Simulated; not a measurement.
# Simulated STM of H2O on Rh(111), top site, part 2 of 3

Aim: Tersoff-Hamann images and vacuum spectra of H2O on Rh(111), top site.

Plane-wave DFT, PBE-D3(BJ), built-in PAW (the session's first sound run).

So far, work function, upper face (eV): step 2 (relaxation) 4.45.

**3. Band densities for the images**

This step: plane-wave DFT, PBE-D3(BJ), built-in PAW; Tersoff-Hamann images.

In the Tersoff-Hamann model the current follows the density of the states between the Fermi level and the bias, at the tip's place. That density is a faint tail, so the mesh is dense, empty bands are added and converged tightly, and narrow windows give the spectrum.

input.yaml

```yaml
crystal:
  lattice:
    - [8.0610173055, 0.0, 0.0]
    - [4.0305086528, 6.9810457669, 0.0]
    - [0.0, 0.0, 23.6878620458]
  atoms:
    - { symbol: Rh, position: [0.11111111, 0.11111111, 0.3588335656] }
    - { symbol: Rh, position: [0.111111115, 0.44444444, 0.3588335656] }
    - { symbol: Rh, position: [0.11111111, 0.77777778, 0.3588335656] }
    - { symbol: Rh, position: [0.444444445, 0.11111111, 0.3588335656] }
    - { symbol: Rh, position: [0.444444445, 0.44444444, 0.3588335656] }
    - { symbol: Rh, position: [0.44444444, 0.77777778, 0.3588335656] }
    - { symbol: Rh, position: [0.77777778, 0.11111111, 0.3588335656] }
    - { symbol: Rh, position: [0.77777778, 0.44444444, 0.3588335656] }
    - { symbol: Rh, position: [0.77777778, 0.77777778, 0.3588335656] }
    - { symbol: Rh, position: [0.2221406054, 0.2222255213, 0.449549644] }
    - { symbol: Rh, position: [0.2221297747, 0.5557404507, 0.4495102146] }
    - { symbol: Rh, position: [0.220886699, 0.8895552062, 0.4500826902] }
    - { symbol: Rh, position: [0.5556338733, 0.2222255213, 0.449549644] }
    - { symbol: Rh, position: [0.5557611272, 0.5555697477, 0.4493421579] }
    - { symbol: Rh, position: [0.5556189286, 0.8887621427, 0.449261108] }
    - { symbol: Rh, position: [0.8896192191, 0.2207615618, 0.4502757576] }
    - { symbol: Rh, position: [0.8886691251, 0.5555697477, 0.4493421579] }
    - { symbol: Rh, position: [0.8895580948, 0.8895552062, 0.4500826902] }
    - { symbol: Rh, position: [-0.000835396, 0.0016707921, 0.5424790384] }
    - { symbol: Rh, position: [0.0001843025, 0.3350953118, 0.5402068451] }
    - { symbol: Rh, position: [0.0001548508, 0.6651621179, 0.5401753848] }
    - { symbol: Rh, position: [0.3350134497, 0.0001424391, 0.5401862589] }
    - { symbol: Rh, position: [0.333099142, 0.333801716, 0.5404405211] }
    - { symbol: Rh, position: [0.3346830313, 0.6651621179, 0.5401753848] }
    - { symbol: Rh, position: [0.6648441112, 0.0001424391, 0.5401862589] }
    - { symbol: Rh, position: [0.6647203858, 0.3350953118, 0.5402068451] }
    - { symbol: Rh, position: [0.6665067329, 0.6669865341, 0.5404165768] }
    - { symbol: O, position: [1.0087999088, -0.0175998175, 0.6395881703] }
    - { symbol: H, position: [0.1473784011, 0.8974287892, 0.6431586302] }
    - { symbol: H, position: [0.9551928097, 0.8974287892, 0.6431586302] }
kpoints:
  mp_grid: { grid: [12, 12, 1] }
hamiltonian:
  xc: pbe
  dispersion: d3bj
scf:
  occupations: { method: fermi_dirac, width: 0.05 }
  convergence: { dr2_threshold: 1.0e-09 }
  n_extra_bands: 54
efield:
  axis: 3
  dipole_correction: true
  ramp_position: 0.97
  ramp_width: 0.06
output:
  band_densities:
    - { e_range: [-0.2, 0] }
    - { e_range: [-0.7, 0] }
    - { e_range: [-1.5, 0] }
    - { e_range: [0, 0.2] }
    - { e_range: [0, 0.7] }
    - { e_range: [0, 1.5] }
    - { e_range: [-2.0, -1.8] }
    - { e_range: [-1.8, -1.6] }
    - { e_range: [-1.6, -1.4] }
    - { e_range: [-1.4, -1.2] }
    - { e_range: [-1.2, -1.0] }
    - { e_range: [-1.0, -0.8] }
    - { e_range: [-0.8, -0.6] }
    - { e_range: [-0.6, -0.4] }
    - { e_range: [-0.4, -0.2] }
    - { e_range: [0.2, 0.4] }
    - { e_range: [0.4, 0.6] }
    - { e_range: [0.6, 0.8] }
    - { e_range: [0.8, 1.0] }
    - { e_range: [1.0, 1.2] }
    - { e_range: [1.2, 1.4] }
    - { e_range: [1.4, 1.6] }
    - { e_range: [1.6, 1.8] }
    - { e_range: [1.8, 2.0] }
  band_residual_tolerance: 0.0001
  dos: { projected: true, e_range: [-5, 4] }
  write_potential: true
  write_density: true
  volumetric_format: npy
basis:
  ecutwfc: "600 eV"
```

Command:

```bash
> dft run input.yaml --threads 4 --pin off --max-ram 12288MiB --backend cpu --events-out ev --progress --plain --runs-dir out
```

Numbers of over 12 decimals in the logs are rounded to 6 here.

What it wrote:

```text
[...]
Crystal: 30 atoms, lattice volume = 1333.019 Å³
Basis set: ecut = 600 eV, 44417 PW (Γ)
Bands: 288, of which v1, the nominal top of the filled ones, is band 234 counted from 1 (233 counted from 0)
Symmetry: 2 space group operations
[...]
k-points: 43 of 144 (time reversal used)
[...]
SCF iter   1: F=—  HF=-173475.424236 eV  |F-HF|=—  |Δ(HF+E_count)|=         —  Δρ=7.09e-3  dr2=3.85e0  ethr=1.77e-3  p=0.255 e·Å  D=3.47e-2 V/Å  ΔV_dip=-0.82 eV  dr2_dipole=9.26e-1  V_vac-E_F(+/−)=4.09/4.92 eV  ⟨swp⟩=16.7  Hψ=60611  notcnv=7  reapply=21
[...]
SCF iter  16: F=-173475.357596 eV  HF=-173475.357596 eV  |F-HF|=1.75e-9  |Δ(HF+E_count)|=  1.46e-10  Δρ=1.16e-7  dr2=8.69e-10  ethr=9.11e-12 (applied; sched 1.00e-12)  p=0.195 e·Å  D=2.65e-2 V/Å  ΔV_dip=-0.63 eV  dr2_dipole=1.54e-10  V_vac-E_F(+/−)=4.43/5.05 eV  ⟨swp⟩=2.0  Hψ=23027  notcnv=0
the search or the solves at the SCF's close may have found levels that the self-consistency loop had missed (the run counts none). By its estimate they hold under 1e-12 electrons; where the run keeps them, the occupations were computed again with them
SCF 1 converged in 16 iterations: F = -173475.357596 eV  dr2 = 8.69e-10
[...]
NSCF: frozen V_eff on 10 k-points
efield: sawtooth ramp at fractional position 0.9700 (kept from the solve that this one continues, or follows in the run), width 0.0600; the density the first Hamiltonian is built on has a dipole p = 0.195 e·Å; the dipole correction subtracts the counter field D = 2.65e-2 V/Å, which shifts the + side's vacuum level by -0.63 eV against the − side's; the planar-averaged density in the ramp window peaks in size at 1.4e-6 e/Å³
WARN: The input density's exchange-correlation potential varies sharply where the density is thin. Do not read a vacuum level from v_tot or v_xc, or from such a field of the output density. On a cell that repeats whose density bears no net charge and no dipole along the vacuum's axis use v_es (v_loc + v_h of the components); under efield.dipole_correction with no amplitude use v_es + v_field, which holds any external [...]
SCF converged after 16 iterations
an eigenvalue changed by more than its tolerance at an iteration that met the thresholds in force, so the SCF went on 2 times, its first undamped step at iteration 13: the last check was not made
the last check of whether an eigenvalue changes by more than its tolerance under the output density was not made (no_room)
Free energy (F): -173475.357596 eV
[...]
Internal energy: -173474.996228 eV  (E = F + TS)
E sigma→0 (E₀):  -173475.176912 eV
Entropy (-TS):   -0.361368 eV (-12.046 meV/atom)
Fermi energy:    2.960294 eV
Dipole field:    D = 0.026520 V/Å  (p = 0.195363 e·Å, saw-weighted, corrected)
Work function:   Φ+ = 4.4250 eV   Φ− = 5.0531 eV
[...]
--- Band table (eV; the first three rows and the last of 43) ---
  k-point 0: bands = [... 230 lower, 2.8601, 2.8646, 2.8900, 2.9027, 2.9114, 2.9133, 2.9417, 2.9446, ... 50 higher]
  k-point 1: bands = [... 230 lower, 2.8134, 2.8200, 2.8358, 2.9039, 2.9259, 2.9600, 2.9728, 2.9775, ... 50 higher]
  k-point 2: bands = [... 230 lower, 2.8389, 2.8435, 2.8575, 2.8859, 2.9707, 3.0162, 3.0215, 3.0342, ... 50 higher]
  k-point 42: bands = [... 230 lower, 2.8372, 2.9281, 2.9718, 3.0269, 3.0375, 3.0674, 3.1308, 3.1879, ... 50 higher]
--- Band densities, each state counted as filled ---
  window                                       electrons  max residual (eV)  cut levels
  e_range: [-0.2, 0]                            8.527778             1.3e-6           0
  e_range: [-0.7, 0]                           26.277778             1.3e-6           0
  e_range: [-1.5, 0]                           65.222222             1.4e-6           0
  e_range: [0, 0.2]                            10.375000             1.2e-6           0
  e_range: [0, 0.7]                            37.680556             4.3e-5           0
  e_range: [0, 1.5]                            47.166667             4.5e-5           0
  e_range: [-2, -1.8]                           8.902778             5.1e-7           0
  e_range: [-1.8, -1.6]                         5.791667             5.3e-7           0
  e_range: [-1.6, -1.4]                         7.000000             6.3e-7           0
  e_range: [-1.4, -1.2]                        10.763889             9.4e-7           0
  e_range: [-1.2, -1]                          13.097222             1.4e-6           0
  e_range: [-1, -0.8]                           8.486111             1.0e-6           0
  e_range: [-0.8, -0.6]                         6.222222             9.0e-7           0
  e_range: [-0.6, -0.4]                         6.111111             9.9e-7           0
  e_range: [-0.4, -0.2]                         8.361111             1.2e-6           0
  e_range: [0.2, 0.4]                          13.083333             1.9e-6           0
  e_range: [0.4, 0.6]                           9.208333             3.8e-5           0
  e_range: [0.6, 0.8]                           8.250000             4.4e-5           0
  e_range: [0.8, 1]                             2.513889             4.0e-5           0
  e_range: [1, 1.2]                             2.222222             4.5e-5           0
  e_range: [1.2, 1.4]                           0.750000             2.4e-5           0
  e_range: [1.4, 1.6]                           2.180556             2.4e-5           0
  e_range: [1.6, 1.8]                           0.986111             4.5e-5           0
  e_range: [1.8, 2]                             1.500000             4.7e-5           0
```

Wall time 28 min (4 threads of Intel Xeon 6975P-C (Granite Rapids), shared host); peak memory 12 GiB.

Numbers from this step:

```yaml
energy_at_zero_smearing: -173475.1769 eV
work_function_upper_face: 4.425 eV
work_function_lower_face: 5.053 eV
dipole_along_the_normal: 0.1954 e·Å
decay_constant_at_minus_0p2_v: 1.147 Å⁻¹
decay_constant_at_minus_0p7_v: 1.169 Å⁻¹
decay_constant_at_minus_1p5_v: 1.202 Å⁻¹
decay_constant_at_plus_0p2_v: 1.147 Å⁻¹
decay_constant_at_plus_0p7_v: 1.095 Å⁻¹
decay_constant_at_plus_1p5_v: 1.000 Å⁻¹
step_between_the_vacuum_levels: -0.6282 eV
```

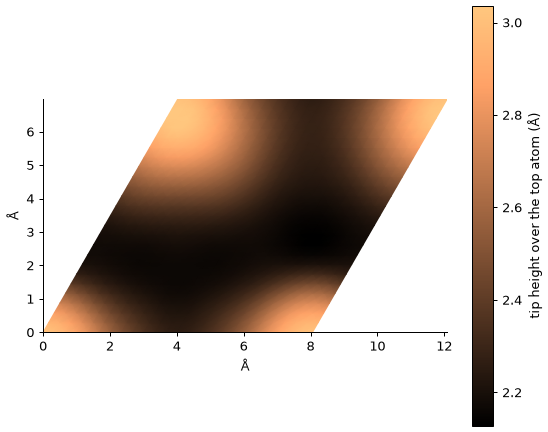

Tip height over the top atom over a1 and a2. Constant current at the density 2.975e-06 e/Å^3, sample bias +0.2 V. The cell is repeated, with its origin at the lower left corner.

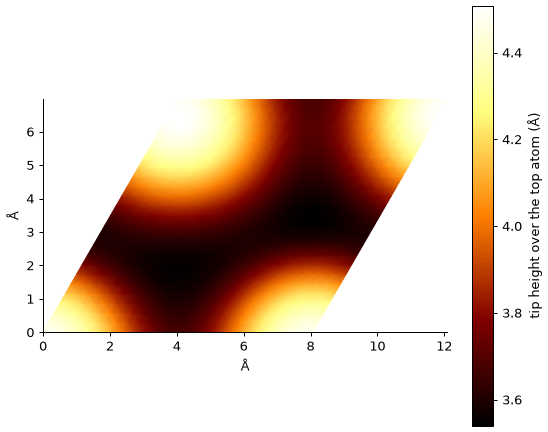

Tip height over the top atom over a1 and a2. Constant current at the density 6.975e-07 e/Å^3, sample bias +0.7 V. The cell is repeated, with its origin at the lower left corner.

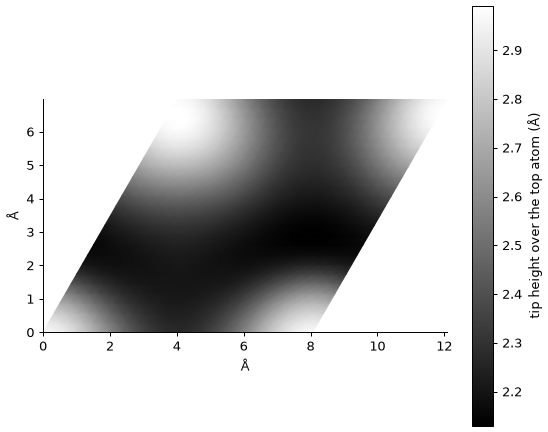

Tip height over the top atom over a1 and a2. Constant current at the density 4.585e-06 e/Å^3, sample bias -0.2 V. The cell is repeated, with its origin at the lower left corner.

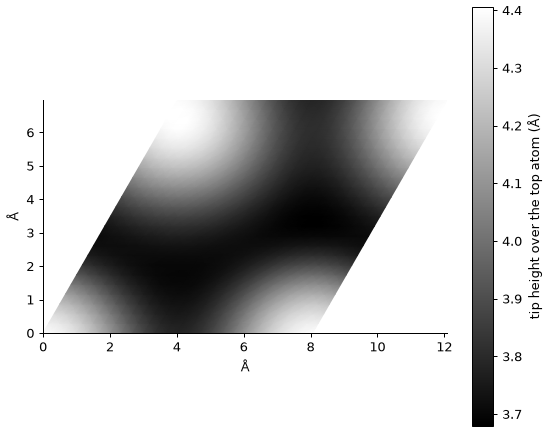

Tip height over the top atom over a1 and a2. Constant current at the density 5.273e-07 e/Å^3, sample bias -1.5 V. The cell is repeated, with its origin at the lower left corner.

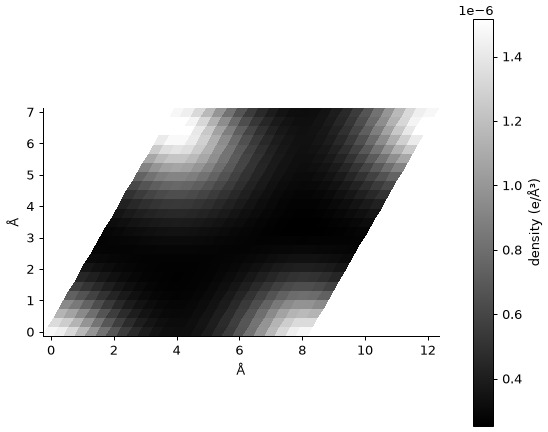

Density over a1 and a2. Constant height 4 Å over the top atom, sample bias -1.5 V. The cell is repeated, with its origin at the lower left corner.

Table of local density of states 4 A over the top atom by energy, zero at the Fermi level; values in e/(Å³ eV):

| energy (eV) | mean over the cell | over O (atom 28) | over H (atom 29) | over Rh (atom 19) |
| --- | --- | --- | --- | --- |
| -1.90 | 4.9e-8 | 2.3e-7 | 2.1e-7 | 2.6e-7 |
| -1.70 | 9.2e-8 | 3.1e-7 | 3.0e-7 | 3.5e-7 |
| -1.50 | 1.6e-7 | 4.9e-7 | 4.8e-7 | 5.6e-7 |
| -1.30 | 1.5e-7 | 5.0e-7 | 4.8e-7 | 5.7e-7 |
| -1.10 | 1.8e-7 | 6.2e-7 | 6.0e-7 | 7.1e-7 |
| -0.90 | 3.1e-7 | 9.1e-7 | 9.1e-7 | 1.0e-6 |
| -0.70 | 4.8e-7 | 1.1e-6 | 1.1e-6 | 1.2e-6 |
| -0.50 | 3.7e-7 | 8.5e-7 | 8.9e-7 | 9.7e-7 |
| -0.30 | 3.0e-7 | 6.6e-7 | 6.9e-7 | 7.6e-7 |
| -0.10 | 7.5e-7 | 1.5e-6 | 1.6e-6 | 1.8e-6 |
| 0.10 | 4.7e-7 | 1.1e-6 | 1.2e-6 | 1.3e-6 |
| 0.30 | 8.4e-7 | 1.9e-6 | 2.0e-6 | 2.3e-6 |
| 0.50 | 1.5e-6 | 4.9e-6 | 5.1e-6 | 5.8e-6 |
| 0.70 | 1.4e-6 | 4.0e-6 | 4.2e-6 | 4.7e-6 |
| 0.90 | 1.9e-6 | 4.1e-6 | 4.4e-6 | 4.7e-6 |
| 1.10 | 3.2e-6 | 6.7e-6 | 7.3e-6 | 7.8e-6 |
| 1.30 | 5.2e-6 | 8.8e-6 | 9.9e-6 | 1.0e-5 |
| 1.50 | 5.0e-6 | 7.1e-6 | 8.4e-6 | 8.4e-6 |
| 1.70 | 4.7e-6 | 1.0e-5 | 1.1e-5 | 1.2e-5 |
| 1.90 | 9.6e-6 | 1.5e-5 | 1.7e-5 | 1.7e-5 |

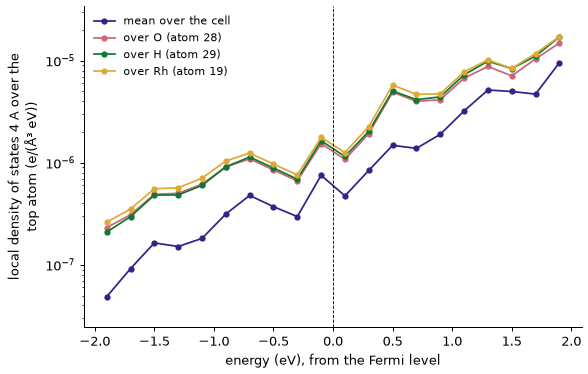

Local density of states 4 A over the top atom against energy.

States from -0.7 to 0 eV. Planar mean of the window's density against height over the top atom:

| height over the top atom (Å) | planar mean of the window's density (e/Å³) |
| --- | --- |
| 1.50 | 1.0e-4 |
| 1.75 | 6.0e-5 |
| 2.00 | 3.4e-5 |
| 2.25 | 2.0e-5 |
| 2.50 | 1.1e-5 |
| 2.75 | 6.3e-6 |
| 3.00 | 3.5e-6 |
| 3.25 | 2.0e-6 |
| 3.50 | 1.1e-6 |
| 3.75 | 6.1e-7 |
| 4.00 | 3.4e-7 |
| 4.25 | 1.9e-7 |
| 4.50 | 1.1e-7 |
| 4.75 | 5.9e-8 |
| 5.00 | 3.3e-8 |
| 5.25 | 1.8e-8 |
| 5.50 | 1.0e-8 |
| 5.75 | 5.7e-9 |
| 6.00 | 3.2e-9 |
| 6.25 | 1.7e-9 |
| 6.50 | 9.5e-10 |
| 6.75 | 5.1e-10 |

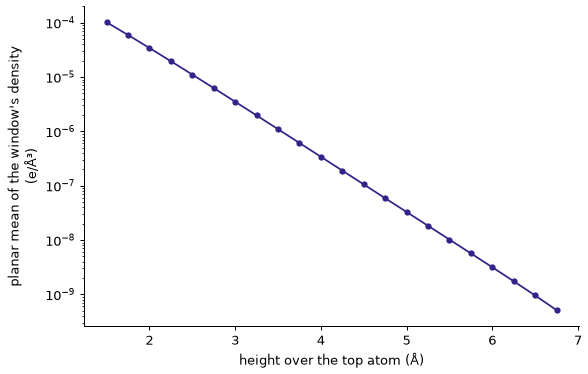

Planar mean of the window's density against height over the top atom.

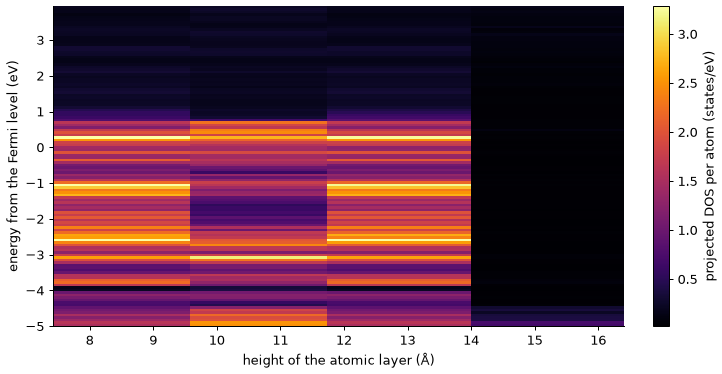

Projected DOS per atom over height of the atomic layer and energy from the Fermi level. Layers: Rh9 Rh9 Rh9 H2O from below.

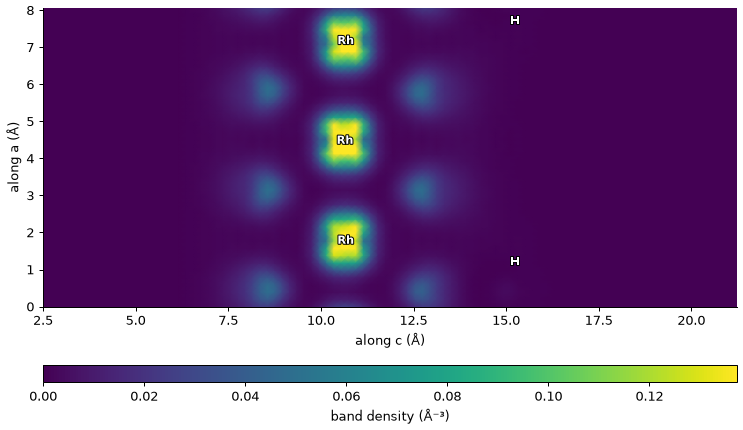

Band density in the ca plane at fractional y = 0.889, with atoms of Rh and H within 0.2 Å of it. The far vacuum is left out of the map.

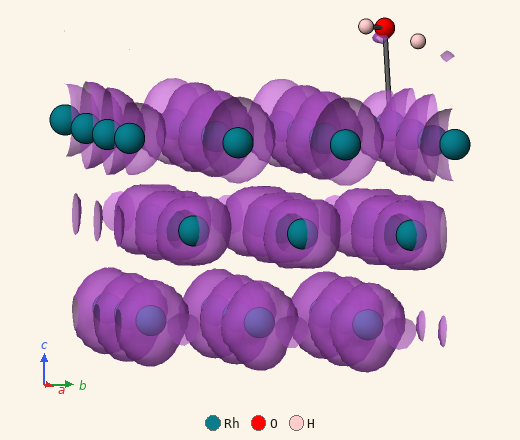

Surface of band density = 0.028 Å⁻³, which holds about 70 % of the integral of its size. Bonds to atoms that aren't drawn are left out.

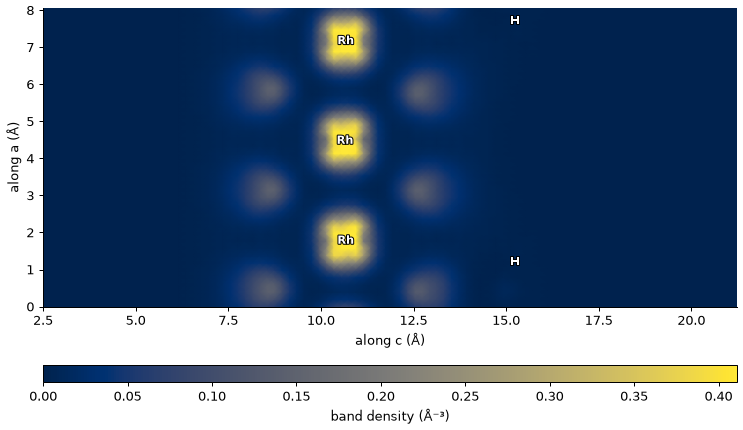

Band density in the ca plane at fractional y = 0.889, with atoms of Rh and H within 0.2 Å of it. The far vacuum is left out of the map.

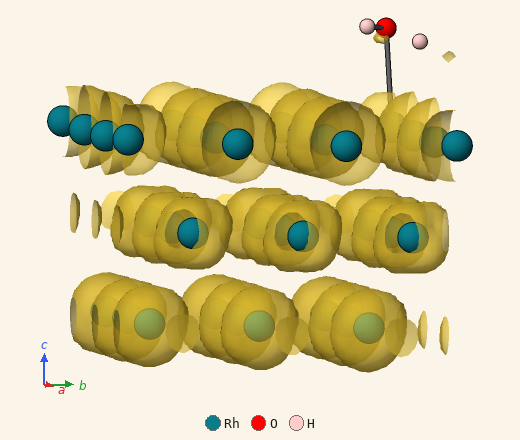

Surface of band density = 0.082 Å⁻³, which holds about 70 % of the integral of its size. Bonds to atoms that aren't drawn are left out.

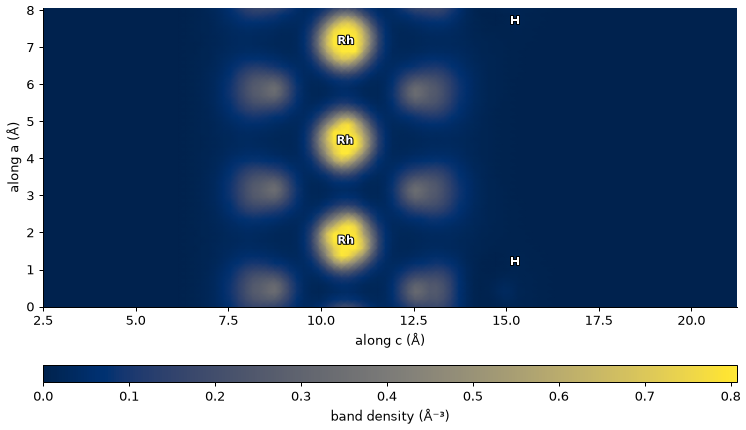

Band density in the ca plane at fractional y = 0.889, with atoms of Rh and H within 0.2 Å of it. The far vacuum is left out of the map.

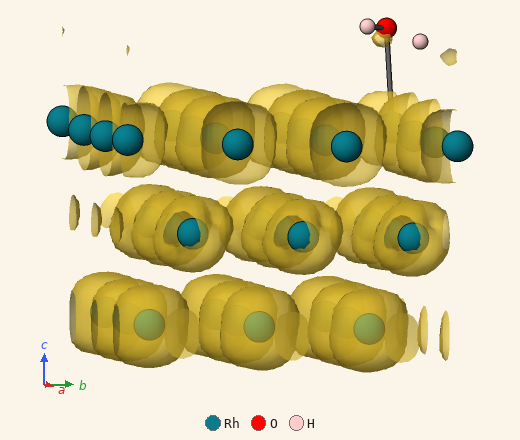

Surface of band density = 0.18 Å⁻³, which holds about 70 % of the integral of its size. Bonds to atoms that aren't drawn are left out.

By hand: a state at energy E under a flat barrier decays with κ = 0.512 √(barrier in eV) Å⁻¹. For the window at +0.2 V the mean barrier is 4.42 − (+0.10) = 4.32 eV, so κ = 1.07 Å⁻¹ for states at the zone centre; the fit gives 1.15 Å⁻¹. It is larger, as for states with momentum along the surface, which decay faster.

Over the biases and setpoints the corrugation runs from 0.67 to 1.2 Å.

(Continued in part 3 of 3.)

[Logs are printed without paths, hosts, clocks, repeated set-up lines and the standing remarks that a program may print on its own settings, such as how far it seeks lower states.]

[Hosts, paths, dates, database ids (printed as entryN), source tags and the programs' standing remarks are cut or masked in the printed files.]
